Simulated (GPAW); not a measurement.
# Work function of Cl-GeGe-Cl chair monolayer at several levels, part 2 of 2

Aim: the work function of both faces of Cl-GeGe-Cl chair monolayer, and its spread over functionals and bases.

GPAW 26.7.0; GPAW, PAW setups; layer in a repeated cell with vacuum, relaxation of atoms and in-plane cell (the session's first sound run).

So far, upper work function (eV): step 3 (plane waves, PBE) 6.23; step 4 (LDA) 6.40; step 5 (GPAW, PAW setups) 6.44; step 6 (RPBE) 6.17.

### Step 7. Self-consistent run: xc = "vdW-DF2"

Level of this step: GPAW, PAW setups; slab in vacuum (GPAW).

The same geometry under vdW-DF2, to see how far the functional moves the levels against the vacuum (the van der Waals functionals take revPBE setups).

run.py reads:

```python
import json
import numpy as np
from ase import Atoms
from gpaw import GPAW, PW

slab = Atoms(
    ['Cl', 'Ge', 'Ge', 'Cl'],
    positions=[
        [2.11346, 1.22020, 8.00000],
        [2.11346, 1.22020, 10.19066],
        [0.00000, 2.44041, 10.87006],
        [0.00000, 2.44041, 13.06072]],
    cell=[[4.22691, -0.0, 0.0], [-2.11346, 3.66061, 0.0], [0.0, 0.0, 21.0607]],
    pbc=[True, True, False])

slab.calc = GPAW(mode=PW(400), xc='vdW-DF2', kpts={'size': (9, 9, 1), 'gamma': True},
                 occupations={'name': 'fermi-dirac', 'width': 0.05}, nbands='200%',
                 convergence={'density': 1e-05}, maxiter=200,
                 poissonsolver={'dipolelayer': 'xy'},
                 symmetry={'tolerance': 1e-3}, txt='slab.txt')
result = {}
energy = slab.get_potential_energy()
fermi = slab.calc.get_fermi_level()
v = slab.calc.get_electrostatic_potential().mean((0, 1)) - fermi
n = slab.calc.get_pseudo_density().mean((0, 1))
L = slab.cell[2, 2]
z = np.arange(len(v)) * L / len(v)
low, high = slab.positions[:, 2].min(), slab.positions[:, 2].max()
below, above = np.interp([low - 5.8, high + 5.8], z, v)
slopes = [np.interp(x, z, np.gradient(v, z)) for x in (low - 5.8, high + 5.8)]
eps = np.array([[slab.calc.get_eigenvalues(k, s) for k in range(len(slab.calc.get_ibz_k_points()))]
                for s in range(slab.calc.get_number_of_spins())]) - fermi
top, bottom = eps[eps < 0].max(), eps[eps > 0].min()
dipole = slab.get_dipole_moment()[2]
print(f'energy {energy:.4f} eV, Fermi level {fermi:.4f} eV, dipole {dipole:.5f} e A')
print(f'potential 5.8 A off the faces, from the Fermi level: lower {below:.4f} eV, upper {above:.4f} eV')
print(f'slope of the potential there: lower {slopes[0]:.5f}, upper {slopes[1]:.5f} eV/A')
print(f'nearest levels on the mesh: {top:.4f} and {bottom:.4f} eV')
print('magnetic moment', round(slab.get_magnetic_moment(), 3))
result.update(energy=energy, fermi=fermi, dipole=dipole, below=below, above=above, slopes=slopes, edges=[top, bottom],
              z=z.tolist(), v=v.tolist(), n=n.tolist(), positions=slab.positions.tolist(),
              forces=slab.get_forces(apply_constraint=False).tolist(), moments=slab.get_magnetic_moments().tolist())
json.dump(result, open('result.json', 'w'))
```

Command:

```console
> OMP_NUM_THREADS=1 OPENBLAS_NUM_THREADS=1 python run.py
```

What it wrote:

```text
energy -198.0056 eV, Fermi level -3.6542 eV, dipole 0.00161 e A
potential 5.8 A off the faces, from the Fermi level: lower 6.6130 eV, upper 6.6097 eV
slope of the potential there: lower -0.00016, upper 0.00016 eV/A
nearest levels on the mesh: -0.0177 and 1.0842 eV
magnetic moment 0.0
```

The job ended after 31 s (1 thread of Intel Xeon Platinum 8488C (Sapphire Rapids), shared host; peak memory 0.42 GiB).

Numbers from this step:

- dipole along the normal: 0.001608 e·Å
- levels nearest the Fermi level on the mesh: -0.01769, 1.084 eV from the Fermi level
- upper work function: 6.610 eV
- lower work function: 6.613 eV

The upper face's work function is 6.610 eV, against 6.232 eV in the first plane-wave PBE run at this geometry.

### Step 8. Self-consistent run: xc = "revPBE"

The same geometry under revPBE, to see how far the functional moves the levels against the vacuum.

run.py: that of step 7 with these lines changed.

```diff
@@ -15,3 +15,3 @@
 
-slab.calc = GPAW(mode=PW(400), xc='vdW-DF2', kpts={'size': (9, 9, 1), 'gamma': True},
+slab.calc = GPAW(mode=PW(400), xc='revPBE', kpts={'size': (9, 9, 1), 'gamma': True},
                  occupations={'name': 'fermi-dirac', 'width': 0.05}, nbands='200%',
```

What it wrote:

```text
energy -14.0036 eV, Fermi level -3.2930 eV, dipole 0.00161 e A
potential 5.8 A off the faces, from the Fermi level: lower 6.1646 eV, upper 6.1613 eV
slope of the potential there: lower -0.00015, upper 0.00015 eV/A
nearest levels on the mesh: -0.0359 and 1.2139 eV
magnetic moment 0.0
```

It took 17 s on 1 thread; peak memory 0.22 GiB.

Numbers from this step:

```yaml
levels_nearest_the_fermi_level_on_the_mesh: -0.03589, 1.214 eV from the Fermi level
upper_work_function: 6.161 eV
lower_work_function: 6.165 eV
```

The electrostatic potential energy of an electron (without an applied field's), less the Fermi level, planar mean by z:

```csv
z (Å),"electrostatic potential energy of an electron (without an applied field's), less the Fermi level, planar mean (eV)"
0,6.16
1,6.16
2,6.16
3,6.16
4,6.16
5,6.16
6,6.14
7,5.32
8,-6.79
9,2.95
10,-9.34
11,-10.4
12,2.78
13,-6.78
14,5.10
15,6.13
16,6.16
17,6.16
18,6.16
19,6.16
20,6.16
```

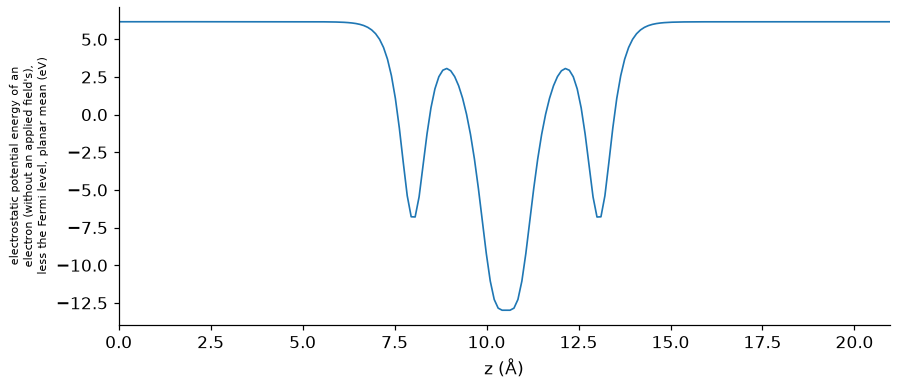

Electrostatic potential energy of an electron (without an applied field's), less the Fermi level, planar mean, plotted against z.

The upper face's work function is 6.161 eV, against 6.232 eV in the first plane-wave PBE run at this geometry.

### Step 9. Real-space grid: mode = "fd"

A real-space grid is a second complete basis, so it checks the plane-wave result.

run.py: that of step 8 with these lines changed.

```diff
@@ -3,3 +3,3 @@
 from ase import Atoms
-from gpaw import GPAW, PW
+from gpaw import GPAW
 
@@ -15,3 +15,3 @@
 
-slab.calc = GPAW(mode=PW(400), xc='revPBE', kpts={'size': (9, 9, 1), 'gamma': True},
+slab.calc = GPAW(mode='fd', h=0.18, xc='PBE', kpts={'size': (9, 9, 1), 'gamma': True},
                  occupations={'name': 'fermi-dirac', 'width': 0.05}, nbands='200%',
```

What it wrote:

```text
energy -14.7882 eV, Fermi level -6.2314 eV, dipole 0.00028 e A
potential 5.8 A off the faces, from the Fermi level: lower 6.2330 eV, upper 6.2297 eV
slope of the potential there: lower -0.00000, upper 0.00000 eV/A
nearest levels on the mesh: -0.0246 and 1.1834 eV
magnetic moment 0.0
```

Run time: 87 s. Hardware: 1 thread; peak memory 0.5 GiB.

Numbers from this step:

| Item | Value |
| --- | --- |
| dipole along the normal | 2.80e-4 e·Å |
| levels nearest the Fermi level on the mesh | -0.02464, 1.183 eV from the Fermi level |
| upper work function | 6.230 eV |
| lower work function | 6.233 eV |

Table of electrostatic potential energy of an electron (without an applied field's), less the Fermi level, planar mean by z:

```csv
z (Å),"electrostatic potential energy of an electron (without an applied field's), less the Fermi level, planar mean (eV)"
0,6.23
2,6.23
4,6.23
6,6.21
8,-6.85
10,-9.24
12,2.90
14,5.17
16,6.23
18,6.23
20,6.23
```

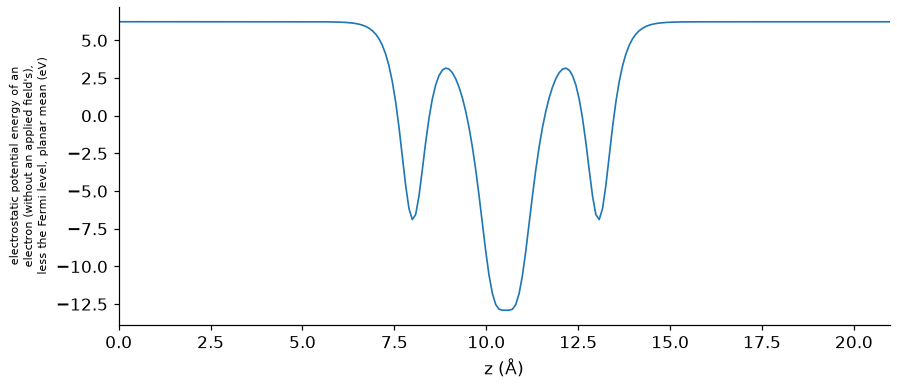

Electrostatic potential energy of an electron (without an applied field's), less the Fermi level, planar mean, plotted against z.

The upper face's work function is 6.230 eV, against 6.232 eV in the first plane-wave PBE run at this geometry.

### Step 10. Atomic orbitals: mode = "lcao"

Atom-centred orbitals end a few angstrom from the surface, which tests how much the density's tail matters.

run.py: that of step 9 with these lines changed.

```diff
@@ -15,4 +15,4 @@
 
-slab.calc = GPAW(mode='fd', h=0.18, xc='PBE', kpts={'size': (9, 9, 1), 'gamma': True},
-                 occupations={'name': 'fermi-dirac', 'width': 0.05}, nbands='200%',
+slab.calc = GPAW(mode='lcao', basis='dzp', h=0.18, xc='PBE', kpts={'size': (9, 9, 1), 'gamma': True},
+                 occupations={'name': 'fermi-dirac', 'width': 0.05}, nbands='120%',
                  convergence={'density': 1e-05}, maxiter=200,
```

What it wrote:

```text
energy -13.6464 eV, Fermi level -5.8641 eV, dipole 0.00028 e A
potential 5.8 A off the faces, from the Fermi level: lower 5.8658 eV, upper 5.8625 eV
slope of the potential there: lower -0.00000, upper -0.00000 eV/A
nearest levels on the mesh: -0.0223 and 1.1569 eV
magnetic moment 0.0
```

It took 24 s on 1 thread; peak memory 0.27 GiB.

Numbers from this step:

```
levels nearest the Fermi level on the mesh : -0.02234, 1.157 eV from the Fermi level
upper work function                        : 5.862 eV
lower work function                        : 5.866 eV
```

The electrostatic potential energy of an electron (without an applied field's), less the Fermi level, planar mean by z:

```csv
z (Å),"electrostatic potential energy of an electron (without an applied field's), less the Fermi level, planar mean (eV)"
0,5.86
1,5.87
2,5.87
3,5.87
4,5.87
5,5.87
6,5.86
7,5.18
8,-6.82
9,2.94
10,-9.32
11,-10.4
12,2.79
13,-6.60
14,4.99
15,5.86
16,5.86
17,5.86
18,5.86
19,5.86
20,5.86
```

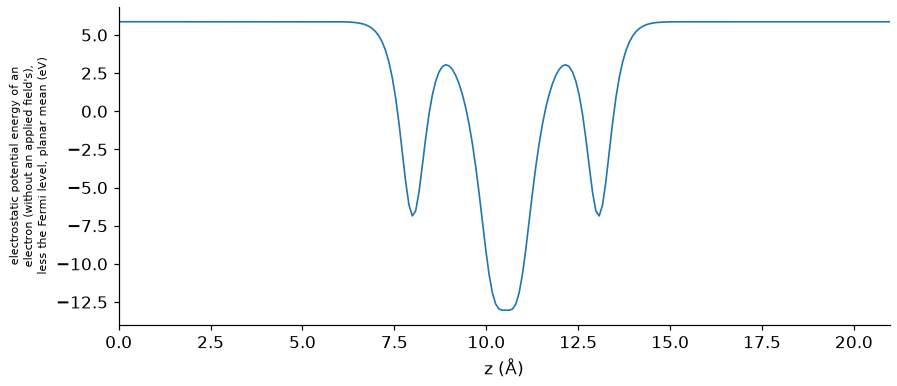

Electrostatic potential energy of an electron (without an applied field's), less the Fermi level, planar mean, plotted against z.

The upper face's work function is 5.862 eV, against 6.232 eV in the first plane-wave PBE run at this geometry.

### Step 11. The ladder

Times are for 1 thread of Intel Xeon Platinum 8488C (Sapphire Rapids), shared host. Results by setting:

```csv
no.,run,upper work function (eV),lower work function (eV),time,memory (GiB)
1,pw,6.232,6.236,17 s,0.22
2,LDA,6.397,6.401,17 s,0.21
3,optPBE vdW,6.436,6.440,30 s,0.42
4,RPBE,6.174,6.177,18 s,0.22
5,vdW DF2,6.610,6.613,31 s,0.42
6,revPBE,6.161,6.165,17 s,0.22
7,fd,6.230,6.233,87 s,0.5
8,lcao,5.862,5.866,24 s,0.27
```

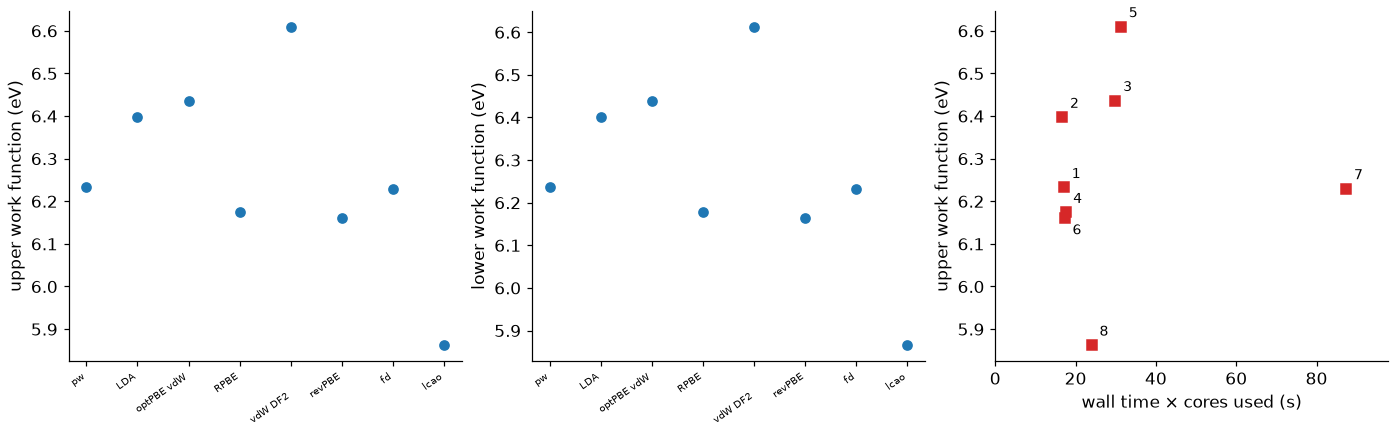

The series as plots; the last panel sets the first result against cost, with the runs numbered as in the table.

### Step 12. Side by side

Results and costs are gathered.

This step: comparison of work functions, dipole and cost (GPAW 26.7.0).

Ladder, by row:

```csv
step,code,"work function, upper (eV)","work function, lower (eV)",dipole (e Å),wall time (s),peak memory (GiB),threads
pw,GPAW,6.232,6.236,0.001612,17.14,0.22,1
LDA,GPAW,6.397,6.401,0.001629,16.7,0.21,1
optPBE-vdW,GPAW,6.436,6.44,0.001608,29.94,0.42,1
RPBE,GPAW,6.174,6.177,0.001606,17.5,0.22,1
vdW-DF2,GPAW,6.61,6.613,0.001608,31.34,0.42,1
revPBE,GPAW,6.161,6.165,0.001608,17.33,0.22,1
fd,GPAW,6.23,6.233,2.80e-4,87.42,0.5,1
lcao,GPAW,5.862,5.866,2.80e-4,24.05,0.27,1
```

### Step 13. A changed run

One more run, with changed settings.

This step: GPAW, PAW setups; slab in vacuum (GPAW 26.7.0).

run.py: that of step 10 with these lines changed.

```diff
@@ -3,3 +3,4 @@
 from ase import Atoms
-from gpaw import GPAW
+from gpaw import GPAW, PW
+from gpaw.external import ConstantElectricField
 
@@ -15,6 +16,7 @@
 
-slab.calc = GPAW(mode='lcao', basis='dzp', h=0.18, xc='PBE', kpts={'size': (9, 9, 1), 'gamma': True},
-                 occupations={'name': 'fermi-dirac', 'width': 0.05}, nbands='120%',
-                 convergence={'density': 1e-05}, maxiter=200,
+slab.calc = GPAW(mode=PW(400), xc='PBE', kpts={'size': (9, 9, 1), 'gamma': True},
+                 occupations={'name': 'fermi-dirac', 'width': 0.05}, nbands='200%',
+                 convergence={'density': 1e-05}, maxiter=50,
                  poissonsolver={'dipolelayer': 'xy'},
+                 external=ConstantElectricField(1.5, [0, 0, 1]),
                  symmetry={'tolerance': 1e-3}, txt='slab.txt')
```

What it wrote:

```text
energy -15.4070 eV, Fermi level -4.2089 eV, dipole 1.00569 e A
potential 5.8 A off the faces, from the Fermi level: lower 13.5193 eV, upper 2.1162 eV
slope of the potential there: lower -0.39701, upper 0.00915 eV/A
nearest levels on the mesh: -0.0463 and 0.0720 eV
magnetic moment 0.0
```

The job ended after 88 s (1 thread; peak memory 0.33 GiB).

The run finished. A setting was moved off its sound value on purpose, so it serves as a test and not as the result.

The fault put into the input: a field far too strong (field = 1.5).

The two runs compared:

```csv
quantity,this run,sound run,difference
dipole along the normal (e·Å),1.0057,0.0016123,1.00
```

One result that differs is the dipole along the normal, 1.01 e·Å against 0.00161 e·Å.

### Step 14. Results

```json
{"work function, both faces": "6.23 eV", "dipole along the normal": "0.0016 e Å, near the numerical noise"}
```

In words: With plane waves and PBE the work function is 6.23 eV on the upper face and 6.24 eV on the lower. Over the sound runs of the table the upper face's work function spans 5.862 (lcao) to 6.610 eV (vdW-DF2). Atomic orbitals miss the plane-wave value by -0.37 eV, since they describe the tail of the density in the vacuum poorly. The starting lattice was a guess from atomic radii; the relaxation moved it by 7 %. The small printed dipole stands for a step of -19 meV from the lower to the upper face, and the probes find -3.3 meV; values this small are near the numerical noise of both. A level lies at the Fermi level, so the layer came out without a gap at this level of theory, however far the next level lies. The layer's cell and atoms come from the relaxation; spin-orbit coupling and temperature are left out.

[Logs are printed without paths, hosts, clocks, repeated set-up lines and the standing remarks that a program may print on its own settings, such as how far it seeks lower states.]

[Hosts, paths, dates, database ids (printed as entryN), source tags and the programs' standing remarks are cut or masked in the printed files.]
